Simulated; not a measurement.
# BaMn2Sb2: a series of runs

Runs on BaMn2Sb2, each read by itself: gap and moments.

Method: DFT PBEsol, scalar-relativistic, plane waves, PAW.

## Step 1: The system as given

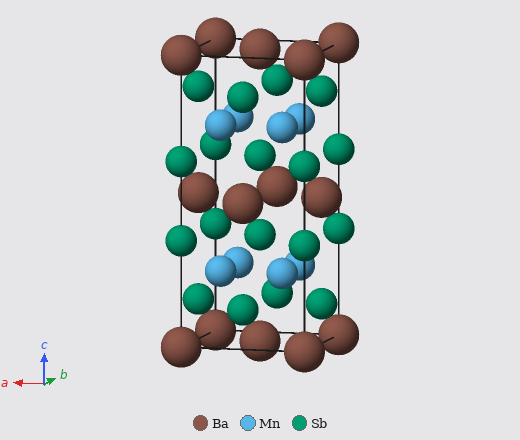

The starting structure, seen slightly off an axis (barium brown, manganese blue, antimony teal). Atoms on the faces are drawn again on the opposite ones.

As a file:

```xyz
20
Lattice="4.3970 4.3970 0.0000 4.3970 -4.3970 0.0000 0.0000 0.0000 14.3300" Properties=species:S:1:pos:R:3 pbc="T T T"
Ba    0.0000    0.0000    0.0000
Ba    2.1985   -2.1985    7.1650
Ba    2.1985    2.1985    7.1650
Ba    4.3970    0.0000    0.0000
Mn    2.1985    0.0000   10.7475
Mn    4.3970   -2.1985    3.5825
Mn    4.3970    2.1985    3.5825
Mn    6.5955    0.0000   10.7475
Mn    2.1985    0.0000    3.5825
Mn    4.3970   -2.1985   10.7475
Mn    4.3970    2.1985   10.7475
Mn    6.5955    0.0000    3.5825
Sb    0.0000    0.0000    5.2190
Sb    2.1985   -2.1985   12.3840
Sb    2.1985    2.1985   12.3840
Sb    4.3970    0.0000    5.2190
Sb    0.0000    0.0000    9.1110
Sb    2.1985   -2.1985    1.9460
Sb    2.1985    2.1985    1.9460
Sb    4.3970    0.0000    9.1110
```

## Step 2: C

Input file input.yaml:

```yaml
crystal:
  lattice:
    - [4.397, 4.397, 0.0]
    - [4.397, -4.397, 0.0]
    - [0.0, 0.0, 14.33]
  atoms:
    - { symbol: Ba, position: [0.0, 0.0, 0.0] }
    - { symbol: Ba, position: [0.0, 0.5, 0.5] }
    - { symbol: Ba, position: [0.5, 0.0, 0.5] }
    - { symbol: Ba, position: [0.5, 0.5, 0.0] }
    - { symbol: Mn, position: [0.25, 0.25, 0.75], spin: -4.0 }
    - { symbol: Mn, position: [0.25, 0.75, 0.25], spin: 4.0 }
    - { symbol: Mn, position: [0.75, 0.25, 0.25], spin: 4.0 }
    - { symbol: Mn, position: [0.75, 0.75, 0.75], spin: -4.0 }
    - { symbol: Mn, position: [0.25, 0.25, 0.25], spin: -4.0 }
    - { symbol: Mn, position: [0.25, 0.75, 0.75], spin: 4.0 }
    - { symbol: Mn, position: [0.75, 0.25, 0.75], spin: 4.0 }
    - { symbol: Mn, position: [0.75, 0.75, 0.25], spin: -4.0 }
    - { symbol: Sb, position: [0.0, 0.0, 0.3642] }
    - { symbol: Sb, position: [0.0, 0.5, 0.8642] }
    - { symbol: Sb, position: [0.5, 0.0, 0.8642] }
    - { symbol: Sb, position: [0.5, 0.5, 0.3642] }
    - { symbol: Sb, position: [0.0, 0.0, 0.6358] }
    - { symbol: Sb, position: [0.0, 0.5, 0.1358] }
    - { symbol: Sb, position: [0.5, 0.0, 0.1358] }
    - { symbol: Sb, position: [0.5, 0.5, 0.6358] }
magnetization:
  spin_polarized: true
scf:
  occupations: { method: gaussian, width: 0.05 }
output:
  forces: true
  stress: true
  populations: true
hamiltonian:
  xc: pbesol
kpoints:
  mp_grid: { grid: [6, 6, 3] }
```

Command:

```
$ dft run input.yaml --threads 4 --pin off --max-ram 10240MiB --backend cpu --events-out ev --progress --plain --runs-dir out
```

The program printed, shortened:

```text
Warning: RAYON_NUM_THREADS=4 ignored (pool sized by the plan → 4); use --threads N
[...]
Pseudopotentials: kind: paw
Pseudopotential: Ba, paw, valence charge 10, recommended cutoff 420 eV (normal), Ba.paw
Pseudopotential: Mn, paw, valence charge 15, recommended cutoff 420 eV (normal), Mn.paw
Pseudopotential: Sb, paw, valence charge 15, recommended cutoff 420 eV (normal), Sb.paw
Functional definition: PBEsol
[...]
Crystal: 20 atoms, lattice volume = 554.101 Å³
Basis set: ecut = 420 eV, 10851 PW (Γ), exchange–correlation on 90×90×192 points (8 copies of the dense FFT grid, shifted against one another)
Bands: 188, of which v1, the nominal top of the filled ones, is band 140 counted from 1 (139 counted from 0)
Symmetry: 32 space group operations
Space group: P42/mmc (ITA 131), of the structure as read, at distance tolerance 8.2e-5 Å
Magnetic group: BNS 131.446 (UNI 1106), of the structure as read, at distance tolerance 8.2e-5 Å
k-points: 20 of 108
[...]
Starting moments: Σ|m| = 32 μB on 8 of 20 sites
Starting magnetic order: antiferromagnet; a translation exchanges its spin sublattices: spin-degenerate at every k-point
[...]
the translation (0, 0.5, 0.5) carries every atom to within crystal.symmetry.tolerance of an atom of its element with the starting moment reversed, but both spin channels are solved: the dense FFT box has an odd point count along it
[...]
WARN: an SCF from antiferromagnetic starting moments (0.00, 0.00, 0.00, 0.00, 4.00, 4.00, 4.00, 4.00, -4.00, -4.00, -4.00, -4.00, 0.00, 0.00, 0.00, 0.00, 0.00, 0.00, 0.00, 0.00 Bohr magnetons, atom by atom) was not made, by what the run has read of turns of its moments that order reads [...]
Spin contamination: 16.7479 ħ² per cell (⟨S²⟩ above its minimum at these occupations)
[...]
Free energy (F): -105671.463891 eV
[...]
E sigma→0 (E₀):  -105671.463393 eV
Entropy (-TS):   -0.000996 eV (-0.050 meV/atom)
Fermi energy:    9.954309 eV
[...]
--- Forces (eV/Å), atoms counted from 1 ---
  atom   1  Ba     0.00000000     0.00000000    -0.00000000
  atom   2  Ba     0.00000000     0.00000000    -0.00000000
  atom   3  Ba     0.00000000    -0.00000000    -0.00000000
  atom   4  Ba     0.00000000     0.00000000    -0.00000000
  atom   5  Mn    -0.00000000    -0.00000000    -0.00000000
  atom   6  Mn     0.00000000     0.00000000     0.00000000
  atom   7  Mn     0.00000000     0.00000000     0.00000000
  atom   8  Mn    -0.00000000    -0.00000000     0.00000000
[...]
--- Stress (GPa, compression-positive) ---
       -3.678375      -0.000000       0.000000
       -0.000000      -3.678375       0.000000
        0.000000       0.000000      -3.401487
  P = ⅓ Tr σ = -3.5861 GPa (-35.861 kbar)
--- Band table (eV; the first three rows and the last of 40) ---
[...]
--- Löwdin populations: 20 sites ---
  site symbol       q [e]    m [muB]
     0     Ba      8.4298    -0.0000
     1     Ba      8.4298    -0.0000
     2     Ba      8.4298    -0.0000
     3     Ba      8.4298    -0.0000
     4     Mn     14.3080    -4.0092
     5     Mn     14.3080     4.0092
     6     Mn     14.3080     4.0092
     7     Mn     14.3080    -4.0092
     8     Mn     14.3080    -4.0092
     9     Mn     14.3080     4.0092
    10     Mn     14.3080     4.0092
    11     Mn     14.3080    -4.0092
    12     Sb     16.1123    -0.0000
    13     Sb     16.1123    -0.0000
    14     Sb     16.1123    -0.0000
    15     Sb     16.1123    -0.0000
    16     Sb     16.1123    -0.0000
    17     Sb     16.1123    -0.0000
    18     Sb     16.1123    -0.0000
    19     Sb     16.1123    -0.0000
  spilling = 0.010423 (of n_electrons = 280.000000)
```

Caution: the run may have ended on a state that is not the lowest.

Run time: 1.7 min. Hardware: 4 threads of Intel Xeon Platinum 8375C at 2.90GHz (Ice Lake), shared host; peak memory 4.2 GiB.

## Step 3: A

input.yaml, as its differences from that of step 2:

```diff
@@ -14,6 +14,6 @@
     - { symbol: Mn, position: [0.75, 0.75, 0.75], spin: -4.0 }
-    - { symbol: Mn, position: [0.25, 0.25, 0.25], spin: -4.0 }
-    - { symbol: Mn, position: [0.25, 0.75, 0.75], spin: 4.0 }
-    - { symbol: Mn, position: [0.75, 0.25, 0.75], spin: 4.0 }
-    - { symbol: Mn, position: [0.75, 0.75, 0.25], spin: -4.0 }
+    - { symbol: Mn, position: [0.25, 0.25, 0.25], spin: 4.0 }
+    - { symbol: Mn, position: [0.25, 0.75, 0.75], spin: -4.0 }
+    - { symbol: Mn, position: [0.75, 0.25, 0.75], spin: -4.0 }
+    - { symbol: Mn, position: [0.75, 0.75, 0.25], spin: 4.0 }
     - { symbol: Sb, position: [0.0, 0.0, 0.3642] }
```

Command:

```
$ dft run input.yaml --threads 4 --pin off --max-ram 10240MiB --backend cpu --events-out ev --progress --plain --runs-dir out
```

The program printed, shortened:

```text
Warning: RAYON_NUM_THREADS=4 ignored (pool sized by the plan → 4); use --threads N
[...]
[... 5 set-up lines as earlier in the session ...]
[...]
Crystal: 20 atoms, lattice volume = 554.101 Å³
Basis set: ecut = 420 eV, 10851 PW (Γ), exchange–correlation on 90×90×192 points (8 copies of the dense FFT grid, shifted against one another)
Bands: 188, of which v1, the nominal top of the filled ones, is band 140 counted from 1 (139 counted from 0)
[... 1 set-up line as earlier in the session ...]
Space group: P4/nmm (ITA 129), of the structure as read, at distance tolerance 8.2e-5 Å
Magnetic group: BNS 129.422 (UNI 1082), of the structure as read, at distance tolerance 8.2e-5 Å
k-points: 20 of 108
[...]
Starting moments: Σ|m| = 32 μB on 8 of 20 sites
[...]
WARN: an SCF from antiferromagnetic starting moments (0.00, 0.00, 0.00, 0.00, -4.00, -4.00, -4.00, -4.00, 4.00, 4.00, 4.00, 4.00, 0.00, 0.00, 0.00, 0.00, 0.00, 0.00, 0.00, 0.00 Bohr magnetons, atom by atom) was not made, by what the run has read of turns of its moments that order reads [...]
  atom   7  Mn     0.00000000     0.00000000     0.00000000
  atom   8  Mn     0.00000000     0.00000000    -0.00000000
[...]
--- Stress (GPa, compression-positive) ---
       -3.176529       0.000000       0.000000
       -0.000000      -3.176529       0.000000
        0.000000       0.000000      -3.930944
  P = ⅓ Tr σ = -3.4280 GPa (-34.280 kbar)
--- Band table (eV; the first three rows and the last of 40) ---
[...]
--- Löwdin populations: 20 sites ---
  site symbol       q [e]    m [muB]
     0     Ba      8.4518     0.0000
     1     Ba      8.4518     0.0000
     2     Ba      8.4518     0.0000
     3     Ba      8.4518     0.0000
     4     Mn     14.3146    -3.9884
     5     Mn     14.3146     3.9884
     6     Mn     14.3146     3.9884
     7     Mn     14.3146    -3.9884
     8     Mn     14.3146     3.9884
     9     Mn     14.3146    -3.9884
    10     Mn     14.3146    -3.9884
    11     Mn     14.3146     3.9884
    12     Sb     16.0431    -0.0052
    13     Sb     16.0431     0.0052
    14     Sb     16.0431     0.0052
    15     Sb     16.0431    -0.0052
    16     Sb     16.0431     0.0052
    17     Sb     16.0431    -0.0052
    18     Sb     16.0431    -0.0052
    19     Sb     16.0431     0.0052
  spilling = 0.011897 (of n_electrons = 280.000000)
```

Caution: the run may have ended on a state that is not the lowest.

It took 1.9 min on 4 threads of Intel Xeon Platinum 8375C at 2.90GHz (Ice Lake), shared host; peak memory 4.2 GiB.

(Continued in part 2 of 2.)
